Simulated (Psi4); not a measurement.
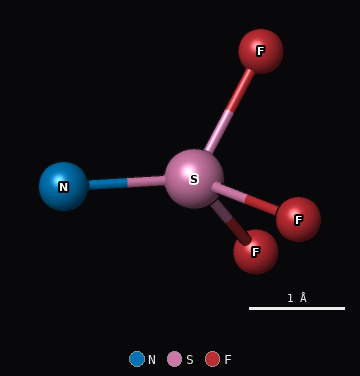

Figure 1. The structure as given in the input (ball-and-stick view, seen at a tilt). Bond lengths as drawn: F–S 1.55 Å and N–S 1.41 Å.

# Energy and gradient calculation of NSF₃

- system: NSF₃, SMILES N#S(F)(F)F
- method: HF/def2-SVPD, RHF (Psi4 1.11)

The geometry comes from this level: PBE0-D4/def2-TZVP.

**Input (input.json)**
```
{
 "schema_name": "qcschema_input",
 "schema_version": 1,
 "molecule": {
  "schema_name": "qcschema_molecule",
  "schema_version": 2,
  "symbols": ["N", "S", "F", "F", "F"],
  "geometry": [-0.66070494, -0.00784236, 3.00727236, -0.08945963, -0.00105825, 0.40721708, 1.93388902, -1.77501975, -0.77286019, -2.09498818, -0.60019591, -1.65490876, 0.91124483, 2.38409738, -0.9867205],
  "molecular_charge": 0,
  "molecular_multiplicity": 1,
  "fix_symmetry": "c1",
  "fix_com": true,
  "fix_orientation": true
 },
 "driver": "gradient",
 "model": {
  "method": "scf",
  "basis": "def2-SVPD"
 },
 "keywords": {
  "reference": "rhf",
  "puream": true,
  "e_convergence": 1e-09,
  "d_convergence": 1e-08,
  "scf_type": "pk",
  "scf_properties": ["QUADRUPOLE", "MULLIKEN_CHARGES", "WIBERG_LOWDIN_INDICES"]
 }
}
```

Command:
```bash
psi4 --qcschema input.json -n 1 --memory 2200MB
```

**Output**
```
Psi4 1.11 release

gradient() will perform analytic gradient computation.

   => Loading Basis Set <=

    Name: DEF2-SVPD
    Role: ORBITAL
    Keyword: BASIS

         ---------------------------------------------------------
                                   SCF
                              RHF Reference
                        1 Threads,   2098 MiB Core
         ---------------------------------------------------------

  ==> Geometry <==

    Molecular point group: c1
    Full point group: C1

    Geometry (in Bohr), charge = 0, multiplicity = 1:

       Center              X                  Y                   Z               Mass
    ------------   -----------------  -----------------  -----------------  -----------------
         N           -0.660704940000    -0.007842360000     3.007272360000    14.003074004430
         S           -0.089459630000    -0.001058250000     0.407217080000    31.972071174400
         F            1.933889020000    -1.775019750000    -0.772860190000    18.998403162730
         F           -2.094988180000    -0.600195910000    -1.654908760000    18.998403162730
         F            0.911244830000     2.384097380000    -0.986720500000    18.998403162730

  Running in c1 symmetry.

  Rotational constants: A =      0.17230  B =      0.15420  C =      0.15420 [cm^-1]
  Rotational constants: A =   5165.56472  B =   4622.85458  C =   4622.81821 [MHz]
  Nuclear repulsion =  284.226728961951039

  Charge       = 0
  Multiplicity = 1
  Electrons    = 50
  Nalpha       = 25
  Nbeta        = 25

  ==> Algorithm <==

  SCF Algorithm Type is PK.
  DIIS enabled.
  MOM disabled.
  Fractional occupation disabled.
  Guess Type is SAD.
  Energy threshold   = 1.00e-09
  Density threshold  = 1.00e-08
  Integral threshold = 1.00e-12

  ==> Primary Basis <==

  Basis Set: DEF2-SVPD
    Blend: DEF2-SVPD
    Number of shells: 46
    Number of basis functions: 116
    Number of Cartesian functions: 126
    Spherical Harmonics?: true
    Max angular momentum: 2

  ==> Integral Setup <==

  Using in-core PK algorithm.
   Calculation information:
      Number of atoms:                   5
      Number of AO shells:              46
      Number of primitives:             80
      Number of atomic orbitals:       126
      Number of basis functions:       116

      Integral cutoff                 1.00e-12
      Number of threads:                 1

  Performing in-core PK
  Using 46056582 doubles for integral storage.
  We computed 567637 shell quartets total.
  Whereas there are 584821 unique shell quartets.

  ==> DiskJK: Disk-Based J/K Matrices <==

    J tasked:                  Yes
    K tasked:                  Yes
    wK tasked:                  No
    Memory [MiB]:             1573
    Schwarz Cutoff:          1E-12

  Minimum eigenvalue in the overlap matrix is 1.0906031293E-03.
  Reciprocal condition number of the overlap matrix is 1.4852322367E-04.
    Using symmetric orthogonalization.

  ==> Pre-Iterations <==

  SCF Guess: Superposition of Atomic Densities via on-the-fly atomic UHF (no occupation information).

   -------------------------
    Irrep   Nso     Nmo
   -------------------------
     A        116     116
   -------------------------
    Total     116     116
   -------------------------

  ==> Iterations <==

                        Total Energy        Delta E     RMS |[F,P]|

   @RHF iter SAD:  -749.92127141657261   -7.49921e+02   0.00000e+00
   @RHF iter   1:  -749.46738947160225    4.53882e-01   6.45263e-03 ADIIS/DIIS
   @RHF iter   2:  -749.54973775419387   -8.23483e-02   5.24975e-03 ADIIS/DIIS
   @RHF iter   3:  -749.70196128888188   -1.52224e-01   5.97040e-04 ADIIS/DIIS
   @RHF iter   4:  -749.70407829652947   -2.11701e-03   2.41279e-04 ADIIS/DIIS
   @RHF iter   5:  -749.70446449153894   -3.86195e-04   4.27670e-05 DIIS
   @RHF iter   6:  -749.70448985745884   -2.53659e-05   1.29199e-05 DIIS
   @RHF iter   7:  -749.70449277509385   -2.91764e-06   3.08438e-06 DIIS
   @RHF iter   8:  -749.70449293051547   -1.55422e-07   9.74508e-07 DIIS
   @RHF iter   9:  -749.70449295115895   -2.06435e-08   2.23037e-07 DIIS
   @RHF iter  10:  -749.70449295232675   -1.16779e-09   4.82942e-08 DIIS
   @RHF iter  11:  -749.70449295237677   -5.00222e-11   7.72589e-09 DIIS
  Energy and wave function converged.

  ==> Post-Iterations <==

    Orbital Energies [Eh]
    ---------------------

    Doubly Occupied:

       1A    -92.315178     2A    -26.414587     3A    -26.414563
       4A    -26.414561     5A    -15.612566     6A     -9.303700
       7A     -6.994806     8A     -6.994806     9A     -6.993818
      10A     -1.781453    11A     -1.685930    12A     -1.685929
      13A     -1.290689    14A     -1.007047    15A     -0.889279
      16A     -0.889278    17A     -0.819996    18A     -0.796942
      19A     -0.796941    20A     -0.738728    21A     -0.738728
      22A     -0.731506    23A     -0.584224    24A     -0.488500
      25A     -0.488499

    Virtual:

      26A      0.060454    27A      0.096527    28A      0.096527
      29A      0.102904    30A      0.169532    31A      0.177914
      32A      0.177914    33A      0.217572    34A      0.217574
      35A      0.221847    36A      0.227519    37A      0.227520
      38A      0.258261    39A      0.311572    40A      0.319327
      41A      0.319327    42A      0.359261    43A      0.376203
      44A      0.376205    45A      0.401917    46A      0.419386
      47A      0.419387    48A      0.441904    49A      0.491024
      50A      0.527581    51A      0.538665    52A      0.538666
      53A      0.590999    54A      0.591001    55A      0.684491
      56A      0.684493    57A      0.727228    58A      0.754905
      59A      0.758414    60A      0.758415    61A      0.786850
      62A      0.786852    63A      0.820378    64A      0.870269
      65A      0.870271    66A      0.907200    67A      0.907203
      68A      0.973176    69A      0.973178    70A      0.988830
      71A      0.992601    72A      1.154658    73A      1.184572
      74A      1.184573    75A      1.231188    76A      1.231189
      77A      1.304329    78A      1.347123    79A      1.347125
      80A      1.391842    81A      1.505591    82A      1.505594
      83A      1.544534    84A      1.646380    85A      1.792275
      86A      1.792277    87A      1.884474    88A      1.931969
      89A      1.935416    90A      1.935422    91A      2.176453
      92A      2.176457    93A      2.206901    94A      2.449861
      95A      2.449868    96A      2.695786    97A      2.717354
      98A      2.717354    99A      2.845432   100A      2.845434
     101A      3.446193   102A      3.587245   103A      3.602023
     104A      3.602027   105A      3.627888   106A      3.631895
     107A      3.643347   108A      3.643348   109A      3.652550
     110A      3.652550   111A      3.755287   112A      3.755292
     113A      3.763400   114A      3.906799   115A      4.034960
     116A      4.034960

    Final Occupation by Irrep:
              A
    DOCC [    25 ]
    NA   [    25 ]
    NB   [    25 ]

  @RHF Final Energy:  -749.70449295237677

   => Energetics <=

    Nuclear Repulsion Energy =            284.2267289619510393
    One-Electron Energy =               -1602.1179345122334325
    Two-Electron Energy =                 568.1867125979056254
    Total Energy =                       -749.7044929523767678

Computation Completed

Properties will be evaluated at   0.000000,   0.000000,   0.000000 [a0]

Properties computed using the SCF density matrix

 Multipole Moments:

 ------------------------------------------------------------------------------------
     Multipole            Electronic (a.u.)      Nuclear  (a.u.)        Total (a.u.)
 ------------------------------------------------------------------------------------

 L = 1.  Multiply by 2.5417464519 to convert [e a0] to [Debye]
 Dipole X            :         -0.5129918            0.6950224            0.1820306
 Dipole Y            :         -0.0059385            0.0081070            0.0021685
 Dipole Z            :          2.3355397           -3.1640252           -0.8284855
 Magnitude           :                                                    0.8482500

 L = 2.  Multiply by 1.3450342976 to convert [e a0^2] to [Debye ang]
 Quadrupole XX       :       -108.4437539           83.8171897          -24.6265642
 Quadrupole XY       :         -0.0150776            0.0126620           -0.0024156
 Quadrupole XZ       :          5.7596940           -4.8321092            0.9275847
 Quadrupole YY       :       -107.1768619           82.7541035          -24.4227584
 Quadrupole YZ       :          0.0689192           -0.0579195            0.0109997
 Quadrupole ZZ       :       -133.3907454          104.7459003          -28.6448451
 Traceless XX        :          7.8933665           -6.6218748            1.2714917
 Traceless YY        :          9.1602586           -7.6849610            1.4752975
 Traceless ZZ        :        -17.0536250           14.3068358           -2.7467892

 ------------------------------------------------------------------------------------
  Mulliken Charges: (a.u.)
   Center  Symbol    Alpha    Beta     Spin     Total
       1     N     3.73248  3.73248  0.00000 -0.46495
       2     S     6.89609  6.89609  0.00000  2.20782
       3     F     4.79048  4.79048  0.00000 -0.58096
       4     F     4.79048  4.79048  0.00000 -0.58096
       5     F     4.79048  4.79048  0.00000 -0.58096

   Total alpha = 25.00000, Total beta = 25.00000, Total charge =  0.00000

  Wiberg Bond Indices using Orthogonal Lowdin Orbitals:

  Irrep: 1 Size: 5 x 5

                 1                   2                   3                   4                   5

    1     0.00000000000000     2.86050945250660     0.26816021514105     0.26816389321380     0.26815780128870
    2     2.86050945250660     0.00000000000000     1.36224137031756     1.36223885374443     1.36224462209245
    3     0.26816021514105     1.36224137031756     0.00000000000000     0.29074755666630     0.29075825907302
    4     0.26816389321380     1.36223885374443     0.29074755666630     0.00000000000000     0.29075329696552
    5     0.26815780128870     1.36224462209245     0.29075825907302     0.29075329696552     0.00000000000000

  Atomic Valences:

 #  #
 Irrep: 1
      1:    3.664991362150149
      2:    6.947234298661045
      3:    2.211907401197929
      4:    2.211903600590046
      5:    2.211913979419687

	total time  =          4 seconds =       0.07 minutes

         ------------------------------------------------------------
                                   SCF GRAD
         ------------------------------------------------------------

  ==> Geometry <==

    Molecular point group: c1
    Full point group: C1

    Geometry (in Bohr), charge = 0, multiplicity = 1:

       Center              X                  Y                   Z               Mass
    ------------   -----------------  -----------------  -----------------  -----------------
         N           -0.660704940000    -0.007842360000     3.007272360000    14.003074004430
         S           -0.089459630000    -0.001058250000     0.407217080000    31.972071174400
         F            1.933889020000    -1.775019750000    -0.772860190000    18.998403162730
         F           -2.094988180000    -0.600195910000    -1.654908760000    18.998403162730
         F            0.911244830000     2.384097380000    -0.986720500000    18.998403162730

  Nuclear repulsion =  284.226728961951039

  ==> Basis Set <==

  Basis Set: DEF2-SVPD
    Blend: DEF2-SVPD
    Number of shells: 46
    Number of basis functions: 116
    Number of Cartesian functions: 126
    Spherical Harmonics?: true
    Max angular momentum: 2

  ==> DirectJKGrad: Integral-Direct SCF Gradients <==

    Gradient:                    1
    J tasked:                  Yes
    K tasked:                  Yes
    wK tasked:                  No
    Integrals threads:           1
    Schwarz Cutoff:          1E-12

  -Total Gradient:
     Atom            X                  Y                   Z
    ------   -----------------  -----------------  -----------------
       1       -0.007982675778    -0.000095986617     0.036325751598
       2        0.007251040745     0.000088324098    -0.032991078608
       3        0.004907408054    -0.004919543499    -0.000100071447
       4       -0.006250745251    -0.001666947870    -0.002541784801
       5        0.002074972229     0.006594153887    -0.000692816738

	total time  =          8 seconds =       0.13 minutes

    Psi4 run time: 0:00:12.30
```

**File result.json**
```
{
 "driver": "gradient",
 "model": {
  "method": "scf",
  "basis": "def2-SVPD"
 },
 "success": true,
 "return_result": [-0.007982675777655518, -9.598661676137911e-05, 0.03632575159819873, 0.007251040744540582, 8.832409762395664e-05, -0.03299107860768269, 0.004907408054322715, -0.004919543498989071, -0.00010007144745341479, -0.006250745250647671, -0.0016669478703398716, -0.002541784800593583, 0.002074972228548938, 0.006594153886779086, -0.0006928167382697081],
 "properties": {
  "calcinfo_nbasis": 116,
  "calcinfo_nmo": 116,
  "calcinfo_nalpha": 25,
  "calcinfo_nbeta": 25,
  "calcinfo_natom": 5,
  "nuclear_repulsion_energy": 284.22672896195104,
  "return_energy": -749.7044929523768,
  "return_gradient": [-0.007982675777655518, -9.598661676137911e-05, 0.03632575159819873, 0.007251040744540582, 8.832409762395664e-05, -0.03299107860768269, 0.004907408054322715, -0.004919543498989071, -0.00010007144745341479, -0.006250745250647671, -0.0016669478703398716, -0.002541784800593583, 0.002074972228548938, 0.006594153886779086, -0.0006928167382697081],
  "scf_one_electron_energy": -1602.1179345122334,
  "scf_two_electron_energy": 568.1867125979056,
  "scf_dipole_moment": [0.18203060904284385, 0.002168489725862255, -0.8284855132916578],
  "scf_total_energy": -749.7044929523768,
  "scf_total_gradient": [-0.007982675777655518, -9.598661676137911e-05, 0.03632575159819873, 0.007251040744540582, 8.832409762395664e-05, -0.03299107860768269, 0.004907408054322715, -0.004919543498989071, -0.00010007144745341479, -0.006250745250647671, -0.0016669478703398716, -0.002541784800593583, 0.002074972228548938, 0.006594153886779086, -0.0006928167382697081],
  "scf_iterations": 11
 }
}
```

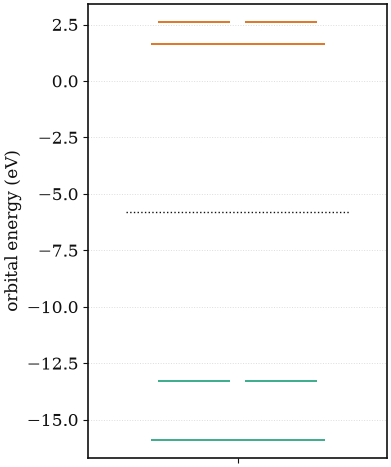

Figure 2. Orbital energies near the frontier; the dotted line parts filled from empty levels, and levels within 0.02 eV of each other stand side by side. Highest filled −13.29 eV, lowest empty 1.65 eV, 14.94 eV apart.

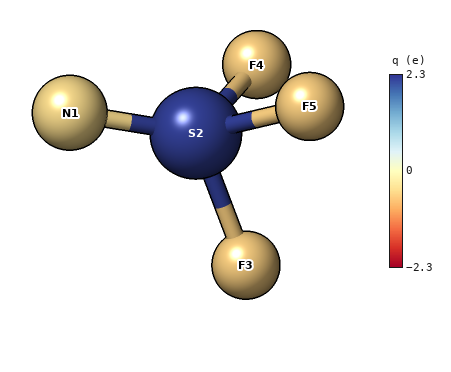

Figure 3. Mulliken charges, as the colour of each atom (ball-and-stick view, seen at a tilt; atoms are numbered from 1 in the order of the input). By element: N −0.46, S +2.21 and F −0.58 e.

**Summary**

- outcome: converged
- total energy: −749.704493 hartree
- basis functions: 116
- largest force: 1.913 eV/Å
- HOMO: −13.29 eV
- LUMO: 1.65 eV
- dipole moment: 2.16 D
- hardware: 1 thread of Intel Xeon @ 2.50GHz (Skylake/Cascade Lake), 16 GiB of memory available, shared host
- wall time: 14 s
- peak memory: 0.53 GiB
